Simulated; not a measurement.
**Au(110) + 1 layer Al(110) / 5.0 Å vacuum / Au(110) under bias**

Wanted: I(V), the biased transmission and the potential profile of Au(110) + 1 layer Al(110) / 5.0 Å vacuum / Au(110).

Method: plane-wave DFT, PBE, PAW files; density and current solved under bias between two reservoirs (Landauer), atoms on ideal sites.

## (1) The structure

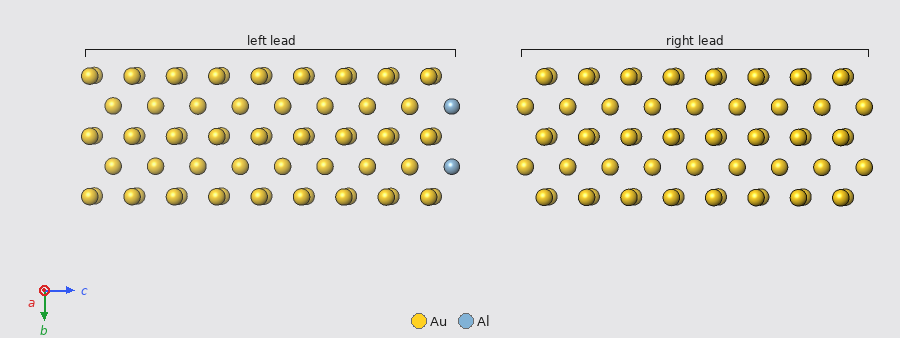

The cell as given, from the side, with the c axis across the page (gold yellow, aluminium light blue). 1×2×1 cells are drawn. Some periodic images of atoms are drawn too.

The cell holds 35 atoms: 34 Au and 1 Al. Cell: a = 2.884 Å, b = 4.078 Å, c = 66.566 Å, α = 90.0°, β = 90.0°, γ = 90.0°. It derives from Au and Al. Regions: left lead, 18 atoms (17 Au and 1 Al); right lead, 17 atoms (17 Au). Vacuum lies along c.

## (2) The bias sweep

The density is solved on a 7×5 mesh with one point along the slab's normal, since vacuum closes the cell; the transmission takes a finer 14×10 mesh, because tunnelling weighs small parts of the zone. The current is taken at 300 K, and the energy step of 0.036 eV resolves that Fermi function; the density is filled with the wider smearing of 0.1 eV, which the coarser mesh needs. The outer part of each lead acts as a reservoir. Both signs of the bias are run because the two electrodes differ.

Input file input.yaml:

```yaml
crystal:
  lattice:
    - [2.8837582304, 0.0, 0.0]
    - [0.0, 4.07825, 0.0]
    - [0.0, 0.0, 66.5660713407]
  atoms:
    - { symbol: Au, position: [0.0, 0.0, 0.1051586771] }
    - { symbol: Au, position: [0.5, 0.5, 0.1268195485] }
    - { symbol: Au, position: [0.0, 0.0, 0.14848042] }
    - { symbol: Au, position: [0.5, 0.5, 0.1701412915] }
    - { symbol: Au, position: [0.0, 0.0, 0.1918021629] }
    - { symbol: Au, position: [0.5, 0.5, 0.2134630344] }
    - { symbol: Au, position: [0.0, 0.0, 0.2351239059] }
    - { symbol: Au, position: [0.5, 0.5, 0.2567847773] }
    - { symbol: Au, position: [0.0, 0.0, 0.2784456488] }
    - { symbol: Au, position: [0.5, 0.5, 0.3001065202] }
    - { symbol: Au, position: [0.0, 0.0, 0.3217673917] }
    - { symbol: Au, position: [0.5, 0.5, 0.3434282632] }
    - { symbol: Au, position: [0.0, 0.0, 0.3650891346] }
    - { symbol: Au, position: [0.5, 0.5, 0.3867500061] }
    - { symbol: Au, position: [0.0, 0.0, 0.4084108776] }
    - { symbol: Au, position: [0.5, 0.5, 0.430071749] }
    - { symbol: Au, position: [0.0, 0.0, 0.4517326205] }
    - { symbol: Al, position: [0.5, 0.5, 0.4731540387] }
    - { symbol: Au, position: [0.5, 0.5, 0.5482673795] }
    - { symbol: Au, position: [0.0, 0.0, 0.569928251] }
    - { symbol: Au, position: [0.5, 0.5, 0.5915891224] }
    - { symbol: Au, position: [0.0, 0.0, 0.6132499939] }
    - { symbol: Au, position: [0.5, 0.5, 0.6349108654] }
    - { symbol: Au, position: [0.0, 0.0, 0.6565717368] }
    - { symbol: Au, position: [0.5, 0.5, 0.6782326083] }
    - { symbol: Au, position: [0.0, 0.0, 0.6998934798] }
    - { symbol: Au, position: [0.5, 0.5, 0.7215543512] }
    - { symbol: Au, position: [0.0, 0.0, 0.7432152227] }
    - { symbol: Au, position: [0.5, 0.5, 0.7648760941] }
    - { symbol: Au, position: [0.0, 0.0, 0.7865369656] }
    - { symbol: Au, position: [0.5, 0.5, 0.8081978371] }
    - { symbol: Au, position: [0.0, 0.0, 0.8298587085] }
    - { symbol: Au, position: [0.5, 0.5, 0.85151958] }
    - { symbol: Au, position: [0.0, 0.0, 0.8731804515] }
    - { symbol: Au, position: [0.5, 0.5, 0.8948413229] }
kpoints:
  mp_grid: { grid: [7, 5, 1] }
hamiltonian:
  xc: pbe
scf:
  occupations: { method: fermi_dirac, width: 0.1 }
  max_iter: 80
output:
  current_voltage:
    leads: [[7, 9], [25, 27]]
    bias: [0.5, -0.5, 1.0, -1.0]
    kmesh: [14, 10]
    de: 0.036
    electrode_ends: [17, 18]
  write_potential: true
  write_density: true
  volumetric_format: npy
  elf: true
```

Started as:

```
$ dft run input.yaml --threads 4 --pin off --max-ram 15360MiB --backend cpu --events-out ev --progress --plain --runs-dir out
```

Numbers of over 12 decimals in the logs are rounded to 6 here.

Output:

```text
Engine: dft, aarch64-unknown-linux-gnu
Pseudopotentials: kind: paw
Pseudopotential: Au, paw, valence charge 19, recommended cutoff 420 eV (normal), Au.paw
Pseudopotential: Al, paw, valence charge 3, recommended cutoff 420 eV (normal), Al.paw
Functional definition: PBE
  parameter kappa = 0.804
  parameter beta = 0.066725
  exchange = pbe_x(kappa = kappa, mu = beta*pi^2/3)
  correlation = pbe_c(beta = beta)
Crystal: 35 atoms, lattice volume = 782.863 Å³
Basis set: ecut = 420 eV, 15299 PW (Γ)
Bands: 390, of which v1, the nominal top of the filled ones, is band 325 counted from 1 (324 counted from 0)
Symmetry: 4 space group operations
Space group: Pmm2 (ITA 25), of the structure as read, at distance tolerance 9.2e-5 Å
k-points: 12 of 35
Non-local potential: Au, projectors of the file, l = 0: 3, l = 1: 2, l = 2: 2, l = 3: 1
Non-local potential: Al, projectors of the file, l = 0: 2, l = 1: 2, l = 2: 1
PAW form: soft (Blöchl's): semilocal exchange-correlation on the pseudo side does not see the compensation charge
PAW one-centre angular grid: Au, 590 points (default); XC on 64 Gauss nodes
PAW one-centre angular grid: Al, 110 points (default); XC on 64 Gauss nodes
Initial density: superposition of atomic densities (neutral atoms: chi_scale 0, normalization atom), corrected by the library's trained network
Initial wavefunctions: pseudopotential atomic-orbital guess
Functional: x = pbe(κ = 0.804, μ = 0.219515), c = pbe(β = 0.066725)
SCF iter   1: F=—  HF=-447612.007821 eV  |F-HF|=—  |Δ(HF+E_count)|=         —  Δρ=4.44e-3  dr2=1.85e1  ethr=1.77e-3  ⟨swp⟩=5.9  Hψ=17545  notcnv=0  defer=273
preconditioner: auto → LDOS  [metal: Δε(μ)=0.017 eV  Ē_g=9.787 eV  σ=0.100 eV  W_gap=0.04  n_scr=208 (ndim 8)  ℏωp=25.8 eV  f_vac=0.219  D(μ)=9.50/eV (n_scr^D=30)  β→1.0]
SCF iter   2: F=—  HF=-447611.795792 eV  |F-HF|=—  |Δ(HF+E_count)|=   2.12e-1  Δρ=1.71e-3  dr2=2.63e-1  ethr=1.77e-3  ⟨swp⟩=1.3  Hψ=5401  notcnv=0  defer=381
SCF iter   3: F=—  HF=-447611.787154 eV  |F-HF|=—  |Δ(HF+E_count)|=   8.64e-3  Δρ=6.31e-4  dr2=1.17e-2  ethr=4.06e-5  ⟨swp⟩=2.0  Hψ=5172  notcnv=0  defer=446
SCF iter   4: F=—  HF=-447611.786287 eV  |F-HF|=—  |Δ(HF+E_count)|=   8.67e-4  Δρ=1.68e-4  dr2=4.42e-4  ethr=1.80e-6  ⟨swp⟩=2.3  Hψ=6223  notcnv=0  defer=446
SCF iter   5: F=—  HF=-447611.786185 eV  |F-HF|=—  |Δ(HF+E_count)|=   1.02e-4  Δρ=4.70e-5  dr2=4.17e-5  ethr=6.81e-8  ⟨swp⟩=3.2  Hψ=8545  notcnv=0  defer=446
SCF iter   6: F=—  HF=-447611.786454 eV  |F-HF|=—  |Δ(HF+E_count)|=   2.69e-4  Δρ=1.51e-5  dr2=3.44e-6  ethr=6.43e-9  ⟨swp⟩=2.2  Hψ=6861  notcnv=0  defer=440
SCF iter   7: F=—  HF=-447611.786455 eV  |F-HF|=—  |Δ(HF+E_count)|=   5.05e-7  Δρ=5.53e-6  dr2=4.60e-7  ethr=5.30e-10  ⟨swp⟩=2.2  Hψ=7077  notcnv=0  defer=440
SCF iter   8: F=-447611.786455 eV  HF=-447611.786455 eV  |F-HF|=2.47e-8  |Δ(HF+E_count)|=   5.51e-8  Δρ=1.66e-6  dr2=5.18e-8  ethr=1.54e-11  ⟨swp⟩=15.0  Hψ=22294  notcnv=0
SCF 1 converged in 8 iterations: F = -447611.786455 eV  dr2 = 5.18e-8
[...]
bias +0 V, iteration  1: dr2 1.42e-1 eV, mean Fermi level 14.2858 eV
bias +0 V, iteration  2: dr2 1.14e-2 eV, mean Fermi level 14.2834 eV
bias +0 V, iteration  3: dr2 1.09e-3 eV, mean Fermi level 14.2859 eV
bias +0 V, iteration  4: dr2 1.29e-4 eV, mean Fermi level 14.2861 eV
bias +0 V, iteration  5: dr2 5.28e-6 eV, mean Fermi level 14.2864 eV
bias +0 V, iteration  6: dr2 1.02e-7 eV, mean Fermi level 14.2864 eV
bias +0 V, iteration  7: dr2 4.94e-9 eV, mean Fermi level 14.2864 eV
bias +0.5 V, iteration  1: dr2 7.46e1 eV, mean Fermi level 14.2649 eV
bias +0.5 V, iteration  2: dr2 1.02e1 eV, mean Fermi level 14.2675 eV
bias +0.5 V, iteration  3: dr2 3.06e-1 eV, mean Fermi level 14.2782 eV
bias +0.5 V, iteration  4: dr2 1.91e-3 eV, mean Fermi level 14.2793 eV
bias +0.5 V, iteration  5: dr2 2.87e-5 eV, mean Fermi level 14.2794 eV
bias +0.5 V, iteration  6: dr2 1.02e-5 eV, mean Fermi level 14.2795 eV
bias +0.5 V, iteration  7: dr2 1.15e-6 eV, mean Fermi level 14.2795 eV
[...]
bias -1 V, iteration  2: dr2 1.24e-3 eV, mean Fermi level 14.2990 eV
bias -1 V, iteration  3: dr2 1.44e-4 eV, mean Fermi level 14.2998 eV
bias -1 V, iteration  4: dr2 3.16e-5 eV, mean Fermi level 14.2999 eV
bias -1 V, iteration  5: dr2 3.75e-7 eV, mean Fermi level 14.2999 eV
bias -1 V, iteration  6: dr2 6.32e-8 eV, mean Fermi level 14.2999 eV
transmission: 150 of 1488 steps passed
transmission: 299 of 1488 steps passed
[...]
transmission: 1680 of 1680 steps passed
WARN: The output density's exchange-correlation potential varies sharply where the density is thin. Do not read a vacuum level from v_tot or v_xc, or from such a field of the output density. On a cell that repeats whose density bears no net charge and no dipole along the vacuum's axis use v_es (v_loc + v_h of the components); under efield.dipole_correction with no amplitude use v_es + v_field, which holds any externa [...]
SCF converged after 8 iterations
Free energy (F): -447611.786455 eV
Harris-Foulkes:  -447611.786455 eV  (|F-HF|=2.47e-8)
Internal energy: -447611.470115 eV  (E = F + TS)
E sigma→0 (E₀):  -447611.628285 eV
Entropy (-TS):   -0.316340 eV (-9.038 meV/atom)
Fermi energy:    14.273135 eV
--- Per-component energies (eV) ---
  E_band       = -11072.305282
  E_kinetic    = 20594.590580
  E_local      = -1037954.168919  (includes V_loc(G=0)·N_el)
  E_nonlocal   = 2534.834027
  E_hartree    = 512719.515997
  E_xc         = -7793.357397
  E_vxc        = -9388.692494  (∫ρ·V_xc dr)
  E_paw        = -330496.931492  (= ΣΔE_a)
  E_vpaw       = -12297.969090  (= ΣTr[D̂ρ^β])
  E_aug_tail   = 0.050376  (compensation charges beyond the density's cutoff)
  E_ewald      = 392783.996713
  E_smearing   = -0.316340  (= −TS)
  E_closure    = 0.000000  (closes the sum)
  Σ components = -447611.786455   (vs F -447611.786455, Δ=0.00e0)
--- Band table (eV; the first three rows and the last of 12) ---
  k-point 0: bands = [... 321 lower, 12.8859, 13.0057, 13.5246, 13.6754, 14.2515, 14.4088, 15.0848, 15.1160, ... 61 higher]
  k-point 1: bands = [... 321 lower, 12.8046, 12.8826, 12.9950, 13.3610, 13.5321, 13.6027, 13.6803, 14.0432, ... 61 higher]
  k-point 2: bands = [... 321 lower, 12.4283, 12.4355, 12.5071, 12.5168, 12.5238, 12.5292, 12.5919, 12.6223, ... 61 higher]
  k-point 11: bands = [... 321 lower, 15.2236, 15.4125, 15.6494, 15.7822, 15.8076, 15.9576, 16.3150, 16.3477, ... 61 higher]
--- Current–voltage curve ---
  leads      : [7, 9] from 7.00 to 30.07 and [25, 27] from 36.50 to 59.57 Å, reservoirs outside 21.68 and 44.89
  electrodes : end at 31.50 and 36.50 Å
  density    : 411 bands, filled at a thermal energy of 1.000e-1 eV; current at 300 K
  bias (V)   current (A)   every other point   every other energy   edges, levels   drop (V)   electrons moved   misfit (meV)   iterations
        +0      0.0000e0            0.0000e0             0.0000e0        0.0000e0     +0.000            0.00e0          102.9   7
      +0.5     2.5718e-6           2.3485e-6            2.5751e-6      1.7764e-10     +0.472           1.17e-2          102.3   9
      -0.5    -2.5624e-6          -2.5574e-6           -2.5591e-6      2.1865e-10     -0.479          -1.21e-2          103.1   6
        +1     5.0257e-6           4.8757e-6            5.0243e-6      2.3133e-10     +0.953           2.37e-2          102.8   6
        -1    -5.0316e-6          -5.0618e-6           -5.0296e-6      4.5991e-11     -0.960          -2.43e-2          102.8   6
  At 0 V the conductance is 5.2409e-6 S, 4.4563e13 S/m².
```

Wall time 43 min (4 threads of Arm Neoverse V1, shared host); peak memory 7.9 GiB; 2.6 h of CPU time.

This step gave:

| Item | Value |
| --- | --- |
| free energy | -447611.7865 eV |
| energy at zero smearing | -447611.6283 eV |
| Fermi energy | 14.27 eV |
| conductance at 0 V | 4.46e13 S/m² |
| conductance at 0 V per cell | 0.06764 G₀ |
| current at 0.5 V | 2.57e-6 A |
| voltage drop at 0.5 V | 0.4719 V |
| current at -0.5 V | -2.56e-6 A |
| voltage drop at -0.5 V | -0.4792 V |
| current at 1 V | 5.03e-6 A |
| voltage drop at 1 V | 0.9528 V |
| current at -1 V | -5.03e-6 A |
| voltage drop at -1 V | -0.9605 V |
| cell area | 11.76 Å² |
| I/V at the lowest positive bias, per cell | 0.06639 G₀ |

Cell area 11.761 Å². The current through one cell, I by bias:

```
bias (V)  current through one cell, I (μA)
  -1.000                             -5.03
  -0.500                             -2.56
   0.000                                 0
   0.500                              2.57
   1.000                              5.03
```

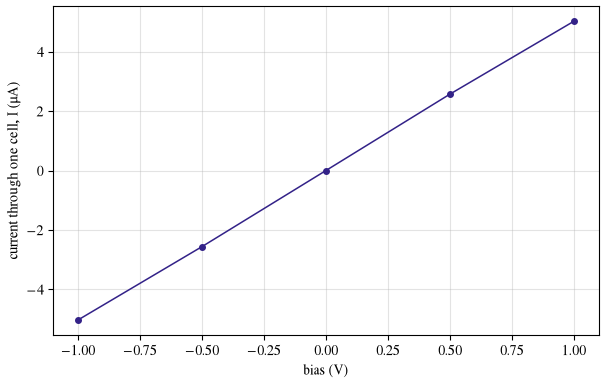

Current through one cell, I, plotted against bias.

Curves for up to five of the biases; the window between the two Fermi levels is ±V/2. Table of transmission per spin, zone mean by energy, zero at the mean Fermi level; read off at these points:

```
energy (eV)     0 V   0.5 V  -0.5 V     1 V    -1 V
      -0.60       -       -       -  0.0459  0.0506
      -0.40       -  0.0561  0.0546  0.0558  0.0542
      -0.20  0.0594  0.0638  0.0620  0.0572  0.0627
      -0.07  0.0667  0.0638  0.0732  0.0648  0.0577
       0.00  0.0681  0.0638  0.0677  0.0657  0.0589
       0.14  0.0730  0.0686  0.0666  0.0729  0.0684
       0.20  0.0761  0.0718  0.0660  0.0615  0.0741
       0.40       -  0.0795  0.0775  0.0763  0.0759
       0.50       -  0.0860  0.0806  0.0776  0.0784
       0.60       -       -       -  0.0845  0.0780
```

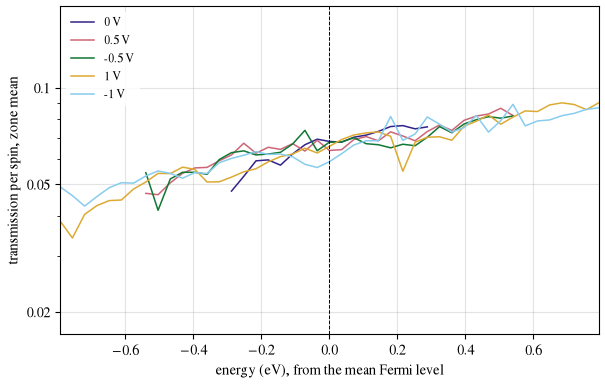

Transmission per spin, zone mean against energy.

Table of open channels of the leads at 0 V, zone mean by energy, zero at the Fermi level:

```
energy (eV)  channels left  channels right
     -0.288           1.36            1.29
     -0.252           1.36            1.36
     -0.216           1.36            1.36
     -0.180           1.36            1.39
     -0.144           1.39            1.39
     -0.108           1.42            1.42
     -0.072           1.42            1.42
     -0.036           1.42            1.42
      0.000           1.42            1.45
      0.036           1.45            1.42
      0.072           1.42            1.42
      0.108           1.42            1.42
      0.144           1.42            1.42
      0.180           1.42            1.44
      0.216           1.44            1.42
      0.252           1.44            1.44
      0.288           1.44            1.44
```

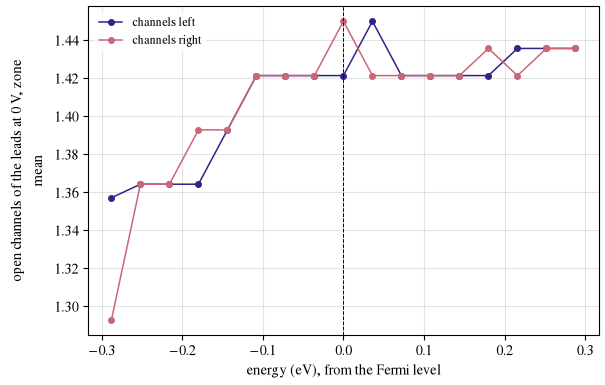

Open channels of the leads at 0 V, zone mean against energy.

Table of Hartree potential energy less that at 0 V, planar mean by z:

```
z (Å)  0.5 V (eV)  -0.5 V (eV)  1 V (eV)  -1 V (eV)
    0     -0.0124      0.00139   -0.0204    0.00522
   10       0.241       -0.241     0.482     -0.482
   20       0.232       -0.232     0.466     -0.465
   30       0.235       -0.239     0.473     -0.479
   40      -0.235        0.247    -0.481      0.493
   50      -0.248        0.249    -0.498      0.498
   60      -0.254        0.254    -0.508      0.509
```

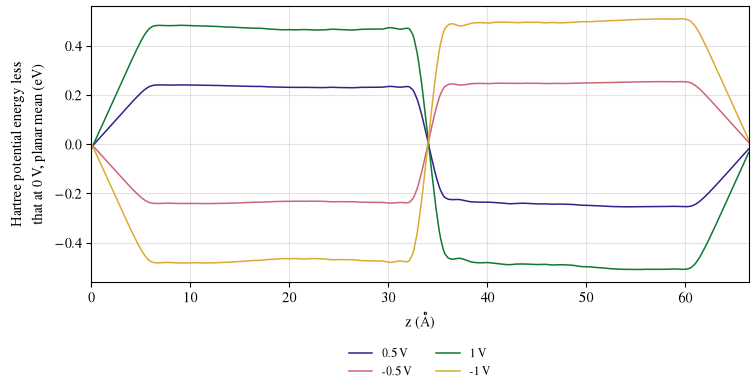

Hartree potential energy less that at 0 V, planar mean, plotted against z.

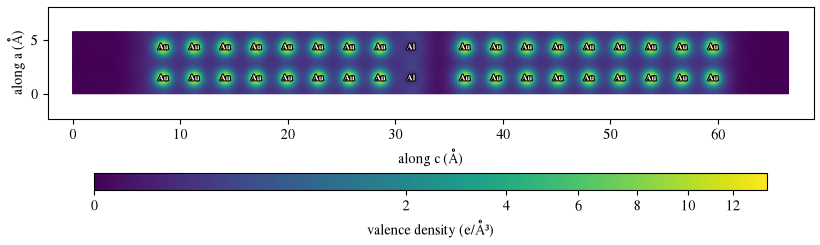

Valence density in the ca plane at fractional y = 0.500, with atoms of Au and Al within 0.2 Å of it. It is the smooth field of the valence electrons, not physical close to the nuclei. The colour scale is stretched toward low values.

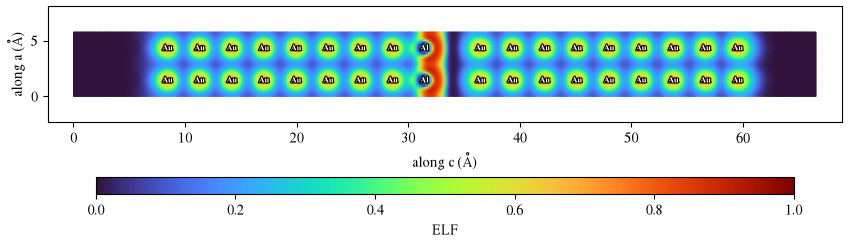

ELF in the ca plane at fractional y = 0.500, with atoms of Au and Al within 0.2 Å of it. It is the smooth field of the valence electrons, not physical close to the nuclei.

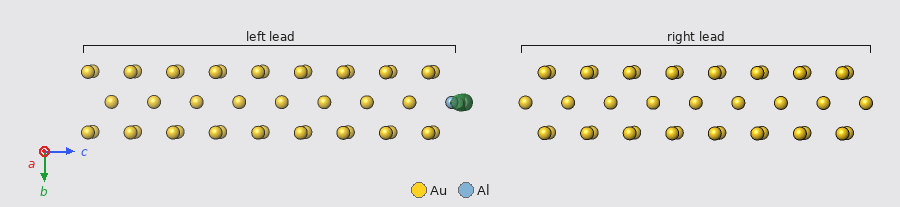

Surface of ELF = 0.82.

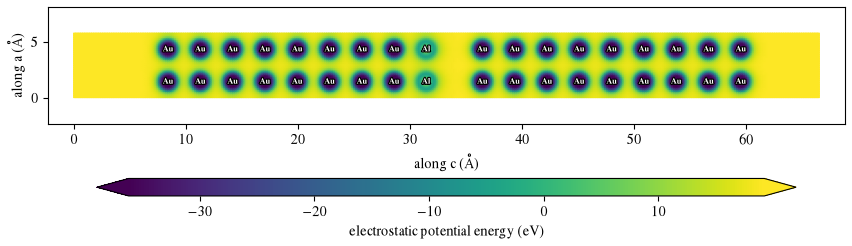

Electrostatic potential energy in the ca plane at fractional y = 0.500, with atoms of Au and Al within 0.2 Å of it. With pseudopotentials it is smooth inside the atoms' cores, unlike the true potential.

The biased cycles converged, and the potential of a lead differs from one period to the next by at most 103 meV, more than the few hundredths of an eV wanted.

By hand: at 1 V the transmission averages 0.0642 per spin between −V/2 and V/2, so I ≈ G0 T V = 7.748×10⁻⁵ S × 0.0642 × 1 V = 5.0e-6 A, against 5.0e-6 A from the program's sum.

## (3) Differences of the sweep

This step: plane-wave DFT, PBE, PAW files; density and current solved under bias between two reservoirs (Landauer), differences of the sweep.

dI/dV by differences against bias:

```
bias (V)  dI/dV by differences (G0 a cell)
  -0.750                            0.0637
  -0.250                            0.0661
   0.250                            0.0664
   0.750                            0.0633
```

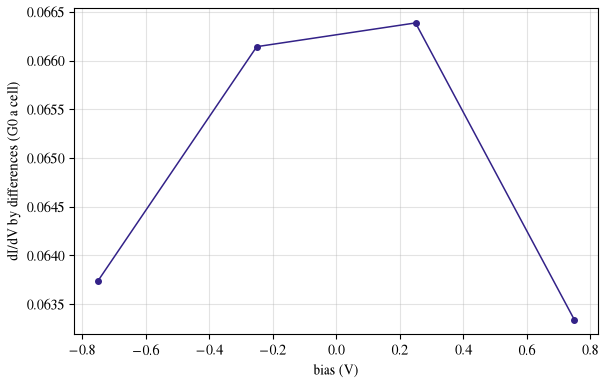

dI/dV by differences against bias.

Rectification, by row:

```
|V| (V)  I(+V) / |I(-V)|
    0.5            1.004
      1           0.9988
```

## (4) Summary of results

```json
{
  "conductance at 0 V": "4.5e13 S/m²",
  "current density at -1 V": "-4.28e13 A/m²",
  "current density at -0.5 V": "-2.18e13 A/m²",
  "current density at 0.5 V": "2.19e13 A/m²",
  "current density at 1 V": "4.27e13 A/m²",
  "voltage drop at 1 V": "0.953 V"
}
```

What this shows: The junction passes 4.3e13 A/m² at 1 V and has a conductance of 4.5e13 S/m² at 0 V. With 0.068 G0 per surface cell the junction lies between tunnelling and contact. 95.3 % of the bias falls between the cuts in the two leads at 1 V, the rest at the reservoirs. From 0.5 to 1 V in size, I/V changes by a factor of 0.98 on the positive branch (near linear) and 0.98 on the negative one (near linear). At ±1 V the two directions differ by 0.12 % (3.8 % on the half mesh), too little to show a rectification. The leads' potential fails to repeat by up to 103 meV, more than the few hundredths of an eV wanted. On every other k-point the current differs by up to 8.7 % (at 0.5 V), a sign, though no proof, that the mesh serves. Spin-orbit coupling is left out, which matters for Au. Al(110) is stretched by 0.75 % in plane to fit Au(110).

[Logs are printed without paths, hosts, clocks, repeated set-up lines and the standing remarks that a program may print on its own settings, such as how far it seeks lower states.]

[Hosts, paths, dates, database ids (printed as entryN), source tags and the programs' standing remarks are cut or masked in the printed files.]
